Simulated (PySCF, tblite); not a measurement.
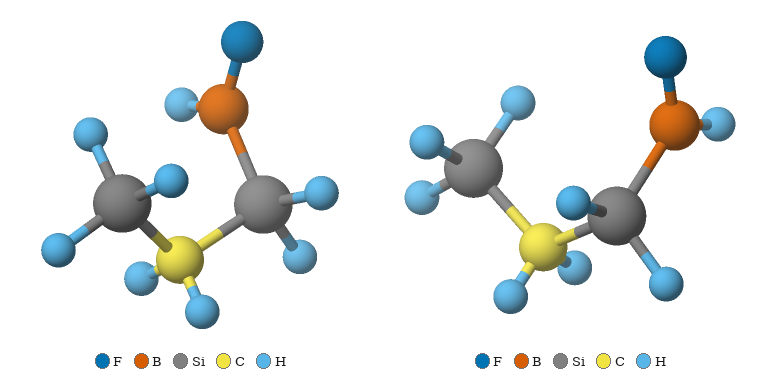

Both panels show the same species.

Computed geometry: GFN2-xTB optimisation. A GFN2-xTB frequency run at this geometry shows a minimum.

Question: Which formula does it have?

Answer: CH8BFSi2, 13 atoms: 1 carbon, 8 hydrogen, 1 boron, 1 fluorine and 2 silicon.

Question: Give a SMILES string for it.

Answer: FB[SiH2]C[SiH3]

More results for the same structure follow; atom numbers are the same in all pictures, views and colours differ.

Symmetry

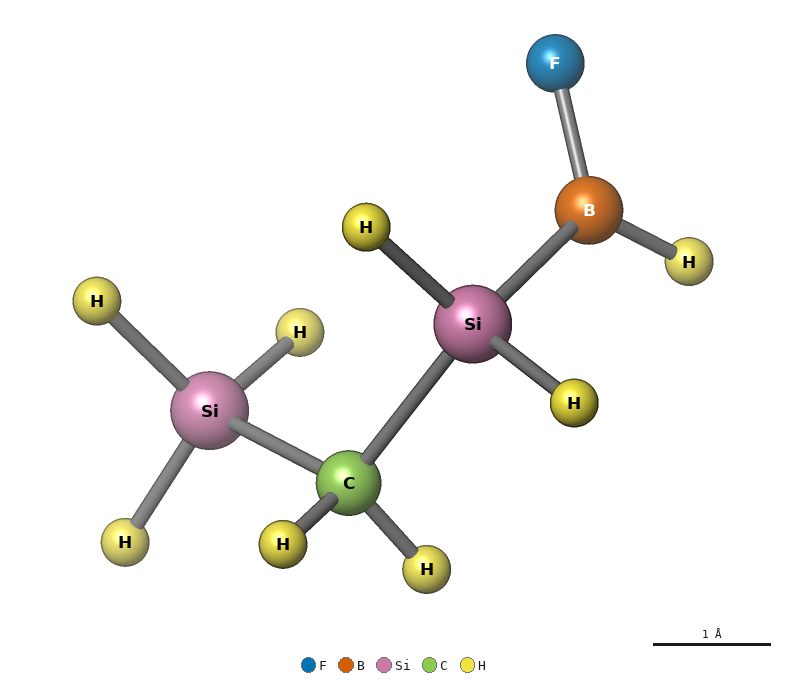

Atoms fade into the background with distance from the viewer. A GFN2-xTB frequency run at this geometry shows a minimum. Masses are those of the most abundant isotopes; constants are for the rigid equilibrium geometry.

Question: Classify the rotor and give the rotational constants (cm⁻¹).

Answer: An asymmetric top (C1): A = 0.132, B = 0.0548, C = 0.0422 cm⁻¹. Ray's parameter κ is −0.72, nearer the prolate limit.

Electronic properties

A GFN2-xTB frequency run at this geometry shows a minimum. Method: PBE0/pcSseg-1, gas phase (PySCF 2.14.0).

Computed properties:

- dipole moment: 1.17 D
- HOMO energy (Kohn–Sham orbital): −8.24 eV
- LUMO energy (Kohn–Sham orbital): −1.80 eV
- HOMO–LUMO gap: 6.44 eV

Quadrupole coupling

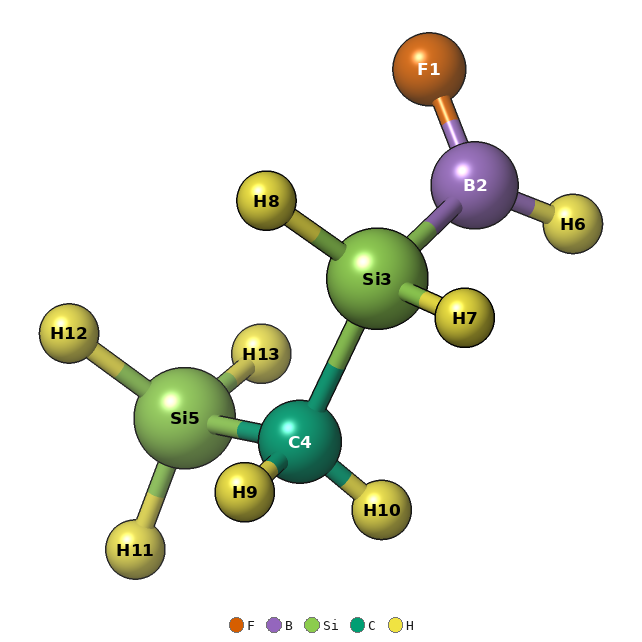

A GFN2-xTB frequency run at this geometry shows a minimum. Electric field gradients from the ground-state density, PBE0/pcSseg-1 (PySCF 2.14.0), non-relativistic apart from any core potentials.

Give the largest field-gradient component, the quadrupole coupling constant and the asymmetry for 11B at B2 (Q = 40.59 mb), 2H at H6 (Q = 2.86 mb), 2H at H7 (Q = 2.86 mb).

```json
{"atom": "B2", "V_zz (a.u.)": "0.502", "e²qQ/h (MHz)": "4.79", "η": "0.53"}
{"atom": "H6", "V_zz (a.u.)": "0.225", "e²qQ/h (MHz)": "0.151", "η": "0.06"}
{"atom": "H7", "V_zz (a.u.)": "0.154", "e²qQ/h (MHz)": "0.104", "η": "0.01"}
```

Charges

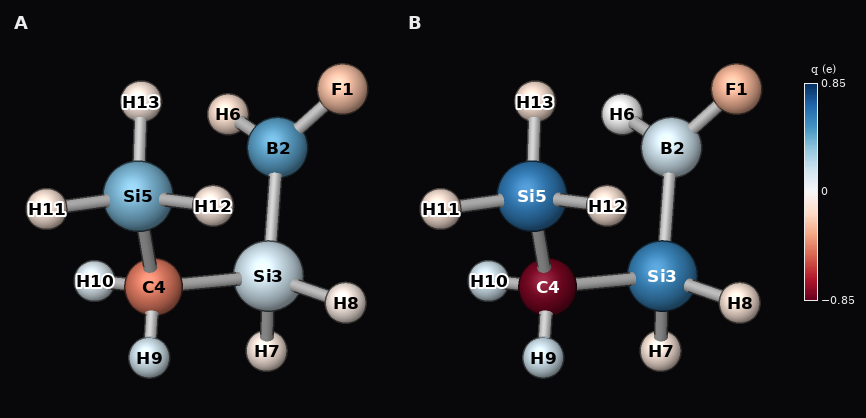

Atomic charges of one calculation by 2 schemes, on one colour scale. A GFN2-xTB frequency run at this geometry shows a minimum. Method: PBE0/pcSseg-1 (PySCF 2.14.0).

Question: The schemes are ESP-fitted, IAO. Which panel shows which?

Answer: A ESP-fitted, B IAO.

List the charges (e), one line for each set of equivalent atoms.

```tsv
atom	ESP-fitted	IAO
F1	−0.25	−0.28
B2	0.45	0.17
Si3	0.17	0.56
C4	−0.44	−0.80
Si5	0.39	0.60
H6	−0.14	0.00
H7	−0.09	−0.10
H8	−0.07	−0.11
H9	0.16	0.17
H10	0.12	0.16
H11	−0.11	−0.11
H12	−0.09	−0.12
H13	−0.09	−0.13
```

The geometry is semi-empirical. Around B, Si such bond lengths and angles can be off by a tenth of an ångström or more and by several degrees, and values that hang on the shape move with them.

Wall times with 13 atoms in the input: PBE0/pcSseg-1 NMR shielding in PySCF, 58 s, on one thread of Intel Xeon at 2.5 GHz. The hosts were shared with other jobs.
